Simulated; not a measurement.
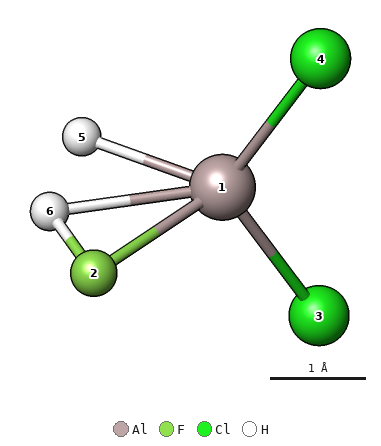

Fig. 1: The starting structure (ball-and-stick view, seen at a tilt; atoms are numbered from 1 in the order of the input). Sticks mark near contacts.

**Molecular dynamics, with input and output: AlH$_{2}$Cl$_{2}$F (part 1 of 5)**

System: AlH$_{2}$Cl$_{2}$F.
Method: RKS B3LYP-D4/def2-SVP.

It belongs to a series of runs on one base structure; here: dynamics from the highest image of the converged band. Figures and captions count atoms from 1; the log counts them from 0 in places.

What the program printed
```
Engine: dft, aarch64-unknown-linux-gnu
Functional definition: B3LYP
  parameter a0 = 0.2
  parameter ax = 0.72
  parameter ac = 0.81
  exchange = (1 - a0 - ax)*slater_x + ax*b88_x + a0*exact_x
  correlation = (1 - ac)*vwn_rpa_c + ac*lyp_c
765 factors; integrals over basis functions are off by at most 3.8e-4 eV
mean field evaluation 1: about -34383.3912 eV, gradient 2.8e1 eV
mean field evaluation 2: about -34382.0837 eV, gradient 4.1e1 eV
mean field evaluation 4: about -34384.8313 eV, gradient 1.0e0 eV
mean field evaluation 8: about -34384.8411 eV, gradient 5.6e-3 eV
mean field -34384.84107118 eV, -1263.6196024836 hartree, gradient 2.3e-5 eV, S^2 0.000000; 0 other end points of the search recorded, 0 dependent functions left out
the calculation of the forces begins
reference -34384.84130159 eV, -1263.6196109508 hartree; 29, 29 occupied and 49, 49 virtual orbitals, 765 factors
md step     0: t =     0.00 fs  T =   100.0 K  F+E_penalty+E_count = -34385.05955416 eV  E_kin = 0.051704 eV  conserved = -34385.00785016 eV  (23 SCF iters)
these checks for a lower state are left out or cut short: starts, cluster_reference, orbital_swaps, neighbouring_geometries, increment
765 factors; integrals over basis functions are off by at most 3.8e-4 eV
mean field evaluation 16: about -34384.8409 eV, gradient 6.7e-4 eV
mean field -34384.84089705 eV, -1263.6195960842 hartree, gradient 2.1e-5 eV, S^2 0.000000; 0 other end points of the search recorded, 0 dependent functions left out
the calculation of the forces begins
reference -34384.84112739 eV, -1263.6196045490 hartree; 29, 29 occupied and 49, 49 virtual orbitals, 765 factors
md step     1: t =     0.50 fs  T =    99.6 K  F+E_penalty+E_count = -34385.05935698 eV  E_kin = 0.051509 eV  conserved = -34385.00784776 eV  (23 SCF iters)
[... from here on the SCF iterations and repeated set-up lines of each step are left out, up to the last step ...]
md step     2: t =     1.00 fs  T =    98.5 K  F+E_penalty+E_count = -34385.05879396 eV  E_kin = 0.050951 eV  conserved = -34385.00784325 eV  (23 SCF iters)
md step     3: t =     1.50 fs  T =    96.9 K  F+E_penalty+E_count = -34385.05793350 eV  E_kin = 0.050096 eV  conserved = -34385.00783726 eV  (23 SCF iters)
md step     4: t =     2.00 fs  T =    94.8 K  F+E_penalty+E_count = -34385.05686814 eV  E_kin = 0.049037 eV  conserved = -34385.00783073 eV  (23 SCF iters)
md step     5: t =     2.50 fs  T =    92.6 K  F+E_penalty+E_count = -34385.05570157 eV  E_kin = 0.047877 eV  conserved = -34385.00782427 eV  (23 SCF iters)
md step     6: t =     3.00 fs  T =    90.4 K  F+E_penalty+E_count = -34385.05453597 eV  E_kin = 0.046717 eV  conserved = -34385.00781883 eV  (23 SCF iters)
md step     7: t =     3.50 fs  T =    88.3 K  F+E_penalty+E_count = -34385.05345871 eV  E_kin = 0.045644 eV  conserved = -34385.00781506 eV  (23 SCF iters)
md step     8: t =     4.00 fs  T =    86.5 K  F+E_penalty+E_count = -34385.05253267 eV  E_kin = 0.044719 eV  conserved = -34385.00781329 eV  (23 SCF iters)
md step     9: t =     4.50 fs  T =    85.1 K  F+E_penalty+E_count = -34385.05179125 eV  E_kin = 0.043978 eV  conserved = -34385.00781347 eV  (23 SCF iters)
md step    10: t =     5.00 fs  T =    84.0 K  F+E_penalty+E_count = -34385.05123984 eV  E_kin = 0.043425 eV  conserved = -34385.00781506 eV  (23 SCF iters)
md step    11: t =     5.50 fs  T =    83.3 K  F+E_penalty+E_count = -34385.05086428 eV  E_kin = 0.043047 eV  conserved = -34385.00781710 eV  (23 SCF iters)
md step    12: t =     6.00 fs  T =    82.8 K  F+E_penalty+E_count = -34385.05064551 eV  E_kin = 0.042827 eV  conserved = -34385.00781841 eV  (23 SCF iters)
md step    13: t =     6.50 fs  T =    82.7 K  F+E_penalty+E_count = -34385.05057763 eV  E_kin = 0.042760 eV  conserved = -34385.00781786 eV  (23 SCF iters)
md step    14: t =     7.00 fs  T =    82.9 K  F+E_penalty+E_count = -34385.05068432 eV  E_kin = 0.042870 eV  conserved = -34385.00781478 eV  (23 SCF iters)
md step    15: t =     7.50 fs  T =    83.6 K  F+E_penalty+E_count = -34385.05102765 eV  E_kin = 0.043218 eV  conserved = -34385.00780938 eV  (23 SCF iters)
md step    16: t =     8.00 fs  T =    84.9 K  F+E_penalty+E_count = -34385.05170327 eV  E_kin = 0.043900 eV  conserved = -34385.00780293 eV  (22 SCF iters)
md step    17: t =     8.50 fs  T =    87.1 K  F+E_penalty+E_count = -34385.05281968 eV  E_kin = 0.045022 eV  conserved = -34385.00779751 eV  (22 SCF iters)
md step    18: t =     9.00 fs  T =    90.3 K  F+E_penalty+E_count = -34385.05446505 eV  E_kin = 0.046670 eV  conserved = -34385.00779545 eV  (21 SCF iters)
md step    19: t =     9.50 fs  T =    94.5 K  F+E_penalty+E_count = -34385.05667140 eV  E_kin = 0.048873 eV  conserved = -34385.00779843 eV  (23 SCF iters)
md step    20: t =    10.00 fs  T =    99.8 K  F+E_penalty+E_count = -34385.05939005 eV  E_kin = 0.051584 eV  conserved = -34385.00780655 eV  (24 SCF iters)
md step    21: t =    10.50 fs  T =   105.7 K  F+E_penalty+E_count = -34385.06249071 eV  E_kin = 0.054672 eV  conserved = -34385.00781830 eV  (23 SCF iters)
md step    22: t =    11.00 fs  T =   112.1 K  F+E_penalty+E_count = -34385.06578731 eV  E_kin = 0.057957 eV  conserved = -34385.00783066 eV  (23 SCF iters)
md step    23: t =    11.50 fs  T =   118.5 K  F+E_penalty+E_count = -34385.06908475 eV  E_kin = 0.061244 eV  conserved = -34385.00784033 eV  (23 SCF iters)
md step    24: t =    12.00 fs  T =   124.5 K  F+E_penalty+E_count = -34385.07223026 eV  E_kin = 0.064385 eV  conserved = -34385.00784482 eV  (23 SCF iters)
md step    25: t =    12.50 fs  T =   130.2 K  F+E_penalty+E_count = -34385.07515202 eV  E_kin = 0.067309 eV  conserved = -34385.00784337 eV  (23 SCF iters)
md step    26: t =    13.00 fs  T =   135.5 K  F+E_penalty+E_count = -34385.07787191 eV  E_kin = 0.070035 eV  conserved = -34385.00783697 eV  (23 SCF iters)
md step    27: t =    13.50 fs  T =   140.5 K  F+E_penalty+E_count = -34385.08048921 eV  E_kin = 0.072661 eV  conserved = -34385.00782818 eV  (23 SCF iters)
md step    28: t =    14.00 fs  T =   145.7 K  F+E_penalty+E_count = -34385.08314039 eV  E_kin = 0.075320 eV  conserved = -34385.00782041 eV  (23 SCF iters)
md step    29: t =    14.50 fs  T =   151.1 K  F+E_penalty+E_count = -34385.08594693 eV  E_kin = 0.078130 eV  conserved = -34385.00781658 eV  (22 SCF iters)
md step    30: t =    15.00 fs  T =   156.9 K  F+E_penalty+E_count = -34385.08896729 eV  E_kin = 0.081149 eV  conserved = -34385.00781878 eV  (22 SCF iters)
md step    31: t =    15.50 fs  T =   163.1 K  F+E_penalty+E_count = -34385.09216584 eV  E_kin = 0.084339 eV  conserved = -34385.00782713 eV  (22 SCF iters)
md step    32: t =    16.00 fs  T =   169.4 K  F+E_penalty+E_count = -34385.09541155 eV  E_kin = 0.087572 eV  conserved = -34385.00783986 eV  (22 SCF iters)
md step    33: t =    16.50 fs  T =   175.3 K  F+E_penalty+E_count = -34385.09850920 eV  E_kin = 0.090656 eV  conserved = -34385.00785274 eV  (22 SCF iters)
md step    34: t =    17.00 fs  T =   180.6 K  F+E_penalty+E_count = -34385.10126200 eV  E_kin = 0.093401 eV  conserved = -34385.00786120 eV  (22 SCF iters)
md step    35: t =    17.50 fs  T =   185.1 K  F+E_penalty+E_count = -34385.10354540 eV  E_kin = 0.095684 eV  conserved = -34385.00786109 eV  (22 SCF iters)
md step    36: t =    18.00 fs  T =   188.6 K  F+E_penalty+E_count = -34385.10536841 eV  E_kin = 0.097517 eV  conserved = -34385.00785126 eV  (22 SCF iters)
md step    37: t =    18.50 fs  T =   191.6 K  F+E_penalty+E_count = -34385.10689012 eV  E_kin = 0.099056 eV  conserved = -34385.00783452 eV  (22 SCF iters)
md step    38: t =    19.00 fs  T =   194.5 K  F+E_penalty+E_count = -34385.10837321 eV  E_kin = 0.100556 eV  conserved = -34385.00781740 eV  (22 SCF iters)
md step    39: t =    19.50 fs  T =   197.8 K  F+E_penalty+E_count = -34385.11008242 eV  E_kin = 0.102275 eV  conserved = -34385.00780750 eV  (22 SCF iters)
md step    40: t =    20.00 fs  T =   201.8 K  F+E_penalty+E_count = -34385.11216899 eV  E_kin = 0.104359 eV  conserved = -34385.00780963 eV  (22 SCF iters)
md step    41: t =    20.50 fs  T =   206.5 K  F+E_penalty+E_count = -34385.11459867 eV  E_kin = 0.106776 eV  conserved = -34385.00782304 eV  (22 SCF iters)
md step    42: t =    21.00 fs  T =   211.4 K  F+E_penalty+E_count = -34385.11716491 eV  E_kin = 0.109323 eV  conserved = -34385.00784151 eV  (25 SCF iters)
md step    43: t =    21.50 fs  T =   216.1 K  F+E_penalty+E_count = -34385.11958532 eV  E_kin = 0.111729 eV  conserved = -34385.00785663 eV  (23 SCF iters)
md step    44: t =    22.00 fs  T =   220.0 K  F+E_penalty+E_count = -34385.12163354 eV  E_kin = 0.113772 eV  conserved = -34385.00786123 eV  (22 SCF iters)
md step    45: t =    22.50 fs  T =   223.2 K  F+E_penalty+E_count = -34385.12324505 eV  E_kin = 0.115392 eV  conserved = -34385.00785351 eV  (22 SCF iters)
md step    46: t =    23.00 fs  T =   225.7 K  F+E_penalty+E_count = -34385.12454680 eV  E_kin = 0.116710 eV  conserved = -34385.00783686 eV  (22 SCF iters)
md step    47: t =    23.50 fs  T =   228.2 K  F+E_penalty+E_count = -34385.12580508 eV  E_kin = 0.117987 eV  conserved = -34385.00781816 eV  (22 SCF iters)
md step    48: t =    24.00 fs  T =   231.1 K  F+E_penalty+E_count = -34385.12731724 eV  E_kin = 0.119512 eV  conserved = -34385.00780501 eV  (22 SCF iters)
md step    49: t =    24.50 fs  T =   235.0 K  F+E_penalty+E_count = -34385.12929203 eV  E_kin = 0.121489 eV  conserved = -34385.00780286 eV  (22 SCF iters)
md step    50: t =    25.00 fs  T =   239.7 K  F+E_penalty+E_count = -34385.13176353 eV  E_kin = 0.123950 eV  conserved = -34385.00781305 eV  (22 SCF iters)
md step    51: t =    25.50 fs  T =   245.1 K  F+E_penalty+E_count = -34385.13457071 eV  E_kin = 0.126739 eV  conserved = -34385.00783205 eV  (22 SCF iters)
md step    52: t =    26.00 fs  T =   250.6 K  F+E_penalty+E_count = -34385.13741423 eV  E_kin = 0.129562 eV  conserved = -34385.00785226 eV  (22 SCF iters)
md step    53: t =    26.50 fs  T =   255.5 K  F+E_penalty+E_count = -34385.13997578 eV  E_kin = 0.132111 eV  conserved = -34385.00786468 eV  (22 SCF iters)
md step    54: t =    27.00 fs  T =   259.5 K  F+E_penalty+E_count = -34385.14205833 eV  E_kin = 0.134195 eV  conserved = -34385.00786284 eV  (22 SCF iters)
md step    55: t =    27.50 fs  T =   262.7 K  F+E_penalty+E_count = -34385.14368489 eV  E_kin = 0.135838 eV  conserved = -34385.00784660 eV  (22 SCF iters)
md step    56: t =    28.00 fs  T =   265.5 K  F+E_penalty+E_count = -34385.14509847 eV  E_kin = 0.137275 eV  conserved = -34385.00782358 eV  (22 SCF iters)
md step    57: t =    28.50 fs  T =   268.5 K  F+E_penalty+E_count = -34385.14664441 eV  E_kin = 0.138838 eV  conserved = -34385.00780591 eV  (22 SCF iters)
md step    58: t =    29.00 fs  T =   272.3 K  F+E_penalty+E_count = -34385.14858458 eV  E_kin = 0.140780 eV  conserved = -34385.00780413 eV  (22 SCF iters)
md step    59: t =    29.50 fs  T =   276.8 K  F+E_penalty+E_count = -34385.15094230 eV  E_kin = 0.143122 eV  conserved = -34385.00782022 eV  (22 SCF iters)
md step    60: t =    30.00 fs  T =   281.7 K  F+E_penalty+E_count = -34385.15347479 eV  E_kin = 0.145629 eV  conserved = -34385.00784619 eV  (22 SCF iters)
md step    61: t =    30.50 fs  T =   286.1 K  F+E_penalty+E_count = -34385.15579444 eV  E_kin = 0.147926 eV  conserved = -34385.00786878 eV  (22 SCF iters)
md step    62: t =    31.00 fs  T =   289.5 K  F+E_penalty+E_count = -34385.15756949 eV  E_kin = 0.149692 eV  conserved = -34385.00787707 eV  (25 SCF iters)
md step    63: t =    31.50 fs  T =   291.7 K  F+E_penalty+E_count = -34385.15869071 eV  E_kin = 0.150823 eV  conserved = -34385.00786785 eV  (25 SCF iters)
md step    64: t =    32.00 fs  T =   293.0 K  F+E_penalty+E_count = -34385.15931983 eV  E_kin = 0.151473 eV  conserved = -34385.00784648 eV  (22 SCF iters)
md step    65: t =    32.50 fs  T =   293.9 K  F+E_penalty+E_count = -34385.15980557 eV  E_kin = 0.151982 eV  conserved = -34385.00782352 eV  (25 SCF iters, 3 dispersion substeps)
md step    66: t =    33.00 fs  T =   295.4 K  F+E_penalty+E_count = -34385.16051783 eV  E_kin = 0.152708 eV  conserved = -34385.00780970 eV  (22 SCF iters, 3 dispersion substeps)
md step    67: t =    33.50 fs  T =   297.6 K  F+E_penalty+E_count = -34385.16167805 eV  E_kin = 0.153867 eV  conserved = -34385.00781152 eV  (22 SCF iters, 3 dispersion substeps)
md step    68: t =    34.00 fs  T =   300.6 K  F+E_penalty+E_count = -34385.16325651 eV  E_kin = 0.155428 eV  conserved = -34385.00782869 eV  (22 SCF iters, 3 dispersion substeps)
md step    69: t =    34.50 fs  T =   303.9 K  F+E_penalty+E_count = -34385.16497749 eV  E_kin = 0.157124 eV  conserved = -34385.00785395 eV  (22 SCF iters, 3 dispersion substeps)
md step    70: t =    35.00 fs  T =   306.7 K  F+E_penalty+E_count = -34385.16643418 eV  E_kin = 0.158558 eV  conserved = -34385.00787578 eV  (25 SCF iters, 3 dispersion substeps)
md step    71: t =    35.50 fs  T =   308.3 K  F+E_penalty+E_count = -34385.16727145 eV  E_kin = 0.159388 eV  conserved = -34385.00788303 eV  (25 SCF iters, 3 dispersion substeps)
md step    72: t =    36.00 fs  T =   308.5 K  F+E_penalty+E_count = -34385.16735942 eV  E_kin = 0.159489 eV  conserved = -34385.00787077 eV  (25 SCF iters, 3 dispersion substeps)
md step    73: t =    36.50 fs  T =   307.6 K  F+E_penalty+E_count = -34385.16686772 eV  E_kin = 0.159023 eV  conserved = -34385.00784423 eV  (25 SCF iters, 3 dispersion substeps)
md step    74: t =    37.00 fs  T =   306.3 K  F+E_penalty+E_count = -34385.16618463 eV  E_kin = 0.158367 eV  conserved = -34385.00781758 eV  (22 SCF iters, 3 dispersion substeps)
md step    75: t =    37.50 fs  T =   305.4 K  F+E_penalty+E_count = -34385.16570562 eV  E_kin = 0.157900 eV  conserved = -34385.00780570 eV  (22 SCF iters, 3 dispersion substeps)
md step    76: t =    38.00 fs  T =   305.2 K  F+E_penalty+E_count = -34385.16560690 eV  E_kin = 0.157791 eV  conserved = -34385.00781553 eV  (22 SCF iters, 3 dispersion substeps)
md step    77: t =    38.50 fs  T =   305.4 K  F+E_penalty+E_count = -34385.16574158 eV  E_kin = 0.157900 eV  conserved = -34385.00784121 eV  (22 SCF iters, 3 dispersion substeps)
md step    78: t =    39.00 fs  T =   305.3 K  F+E_penalty+E_count = -34385.16572767 eV  E_kin = 0.157860 eV  conserved = -34385.00786788 eV  (22 SCF iters, 3 dispersion substeps)
md step    79: t =    39.50 fs  T =   304.2 K  F+E_penalty+E_count = -34385.16517223 eV  E_kin = 0.157291 eV  conserved = -34385.00788089 eV  (22 SCF iters, 3 dispersion substeps)
md step    80: t =    40.00 fs  T =   301.8 K  F+E_penalty+E_count = -34385.16389336 eV  E_kin = 0.156019 eV  conserved = -34385.00787400 eV  (22 SCF iters, 3 dispersion substeps)
md step    81: t =    40.50 fs  T =   298.2 K  F+E_penalty+E_count = -34385.16201600 eV  E_kin = 0.154164 eV  conserved = -34385.00785153 eV  (22 SCF iters, 3 dispersion substeps)
md step    82: t =    41.00 fs  T =   294.1 K  F+E_penalty+E_count = -34385.15990397 eV  E_kin = 0.152079 eV  conserved = -34385.00782515 eV  (22 SCF iters, 3 dispersion substeps)
md step    83: t =    41.50 fs  T =   290.4 K  F+E_penalty+E_count = -34385.15797863 eV  E_kin = 0.150171 eV  conserved = -34385.00780762 eV  (22 SCF iters, 3 dispersion substeps)
md step    84: t =    42.00 fs  T =   287.6 K  F+E_penalty+E_count = -34385.15651911 eV  E_kin = 0.148712 eV  conserved = -34385.00780703 eV  (22 SCF iters, 3 dispersion substeps)
md step    85: t =    42.50 fs  T =   285.7 K  F+E_penalty+E_count = -34385.15553366 eV  E_kin = 0.147710 eV  conserved = -34385.00782378 eV  (22 SCF iters, 3 dispersion substeps)
md step    86: t =    43.00 fs  T =   284.1 K  F+E_penalty+E_count = -34385.15475461 eV  E_kin = 0.146904 eV  conserved = -34385.00785025 eV  (22 SCF iters, 3 dispersion substeps)
md step    87: t =    43.50 fs  T =   282.2 K  F+E_penalty+E_count = -34385.15376059 eV  E_kin = 0.145887 eV  conserved = -34385.00787350 eV  (22 SCF iters, 3 dispersion substeps)
md step    88: t =    44.00 fs  T =   279.1 K  F+E_penalty+E_count = -34385.15218001 eV  E_kin = 0.144299 eV  conserved = -34385.00788103 eV  (24 SCF iters, 3 dispersion substeps)
md step    89: t =    44.50 fs  T =   274.7 K  F+E_penalty+E_count = -34385.14988578 eV  E_kin = 0.142018 eV  conserved = -34385.00786730 eV  (21 SCF iters, 3 dispersion substeps)
md step    90: t =    45.00 fs  T =   269.3 K  F+E_penalty+E_count = -34385.14707933 eV  E_kin = 0.139241 eV  conserved = -34385.00783813 eV  (22 SCF iters, 3 dispersion substeps)
md step    91: t =    45.50 fs  T =   263.8 K  F+E_penalty+E_count = -34385.14420044 eV  E_kin = 0.136392 eV  conserved = -34385.00780873 eV  (22 SCF iters, 3 dispersion substeps)
md step    92: t =    46.00 fs  T =   259.0 K  F+E_penalty+E_count = -34385.14169326 eV  E_kin = 0.133898 eV  conserved = -34385.00779559 eV  (22 SCF iters, 3 dispersion substeps)
md step    93: t =    46.50 fs  T =   255.2 K  F+E_penalty+E_count = -34385.13975668 eV  E_kin = 0.131951 eV  conserved = -34385.00780598 eV  (22 SCF iters, 3 dispersion substeps)
md step    94: t =    47.00 fs  T =   252.2 K  F+E_penalty+E_count = -34385.13823475 eV  E_kin = 0.130402 eV  conserved = -34385.00783300 eV  (22 SCF iters, 3 dispersion substeps)
md step    95: t =    47.50 fs  T =   249.2 K  F+E_penalty+E_count = -34385.13671932 eV  E_kin = 0.128859 eV  conserved = -34385.00786019 eV  (22 SCF iters, 3 dispersion substeps)
md step    96: t =    48.00 fs  T =   245.5 K  F+E_penalty+E_count = -34385.13479757 eV  E_kin = 0.126925 eV  conserved = -34385.00787242 eV  (22 SCF iters, 3 dispersion substeps)
md step    97: t =    48.50 fs  T =   240.6 K  F+E_penalty+E_count = -34385.13228727 eV  E_kin = 0.124424 eV  conserved = -34385.00786357 eV  (22 SCF iters)
md step    98: t =    49.00 fs  T =   235.0 K  F+E_penalty+E_count = -34385.12933071 eV  E_kin = 0.121492 eV  conserved = -34385.00783914 eV  (23 SCF iters)
md step    99: t =    49.50 fs  T =   229.2 K  F+E_penalty+E_count = -34385.12631121 eV  E_kin = 0.118499 eV  conserved = -34385.00781193 eV  (23 SCF iters)
md step   100: t =    50.00 fs  T =   224.1 K  F+E_penalty+E_count = -34385.12365532 eV  E_kin = 0.115860 eV  conserved = -34385.00779517 eV  (23 SCF iters)
md step   101: t =    50.50 fs  T =   220.2 K  F+E_penalty+E_count = -34385.12162552 eV  E_kin = 0.113829 eV  conserved = -34385.00779673 eV  (22 SCF iters)
md step   102: t =    51.00 fs  T =   217.4 K  F+E_penalty+E_count = -34385.12019703 eV  E_kin = 0.112381 eV  conserved = -34385.00781589 eV  (22 SCF iters)
md step   103: t =    51.50 fs  T =   215.1 K  F+E_penalty+E_count = -34385.11906947 eV  E_kin = 0.111226 eV  conserved = -34385.00784359 eV  (22 SCF iters)
md step   104: t =    52.00 fs  T =   212.6 K  F+E_penalty+E_count = -34385.11781003 eV  E_kin = 0.109944 eV  conserved = -34385.00786600 eV  (22 SCF iters)
md step   105: t =    52.50 fs  T =   209.3 K  F+E_penalty+E_count = -34385.11607015 eV  E_kin = 0.108199 eV  conserved = -34385.00787067 eV  (22 SCF iters)
md step   106: t =    53.00 fs  T =   204.9 K  F+E_penalty+E_count = -34385.11377675 eV  E_kin = 0.105923 eV  conserved = -34385.00785360 eV  (22 SCF iters)
md step   107: t =    53.50 fs  T =   199.9 K  F+E_penalty+E_count = -34385.11119159 eV  E_kin = 0.103369 eV  conserved = -34385.00782289 eV  (22 SCF iters)
md step   108: t =    54.00 fs  T =   195.3 K  F+E_penalty+E_count = -34385.10878560 eV  E_kin = 0.100990 eV  conserved = -34385.00779532 eV  (22 SCF iters)
md step   109: t =    54.50 fs  T =   191.8 K  F+E_penalty+E_count = -34385.10698025 eV  E_kin = 0.099193 eV  conserved = -34385.00778694 eV  (22 SCF iters)
md step   110: t =    55.00 fs  T =   189.7 K  F+E_penalty+E_count = -34385.10590338 eV  E_kin = 0.098101 eV  conserved = -34385.00780262 eV  (25 SCF iters)
md step   111: t =    55.50 fs  T =   188.5 K  F+E_penalty+E_count = -34385.10531540 eV  E_kin = 0.097483 eV  conserved = -34385.00783272 eV  (22 SCF iters)
md step   112: t =    56.00 fs  T =   187.4 K  F+E_penalty+E_count = -34385.10475488 eV  E_kin = 0.096895 eV  conserved = -34385.00785961 eV  (22 SCF iters)
md step   113: t =    56.50 fs  T =   185.6 K  F+E_penalty+E_count = -34385.10380731 eV  E_kin = 0.095939 eV  conserved = -34385.00786870 eV  (23 SCF iters)
md step   114: t =    57.00 fs  T =   182.7 K  F+E_penalty+E_count = -34385.10232986 eV  E_kin = 0.094474 eV  conserved = -34385.00785634 eV  (22 SCF iters)
```

The B3LYP-D4/def2-SVP dynamics run behind this (6 atoms in its input) needed 7.4 min of wall time on one thread of Arm Neoverse V2, with a peak memory of 0.15 GiB. The command was `dft run input.yaml --threads 1 --pin off --max-ram 2048MiB --backend cpu --events-out ev --progress --plain --runs-dir out`. The host was shared, so the time is rough. The program was a development build.
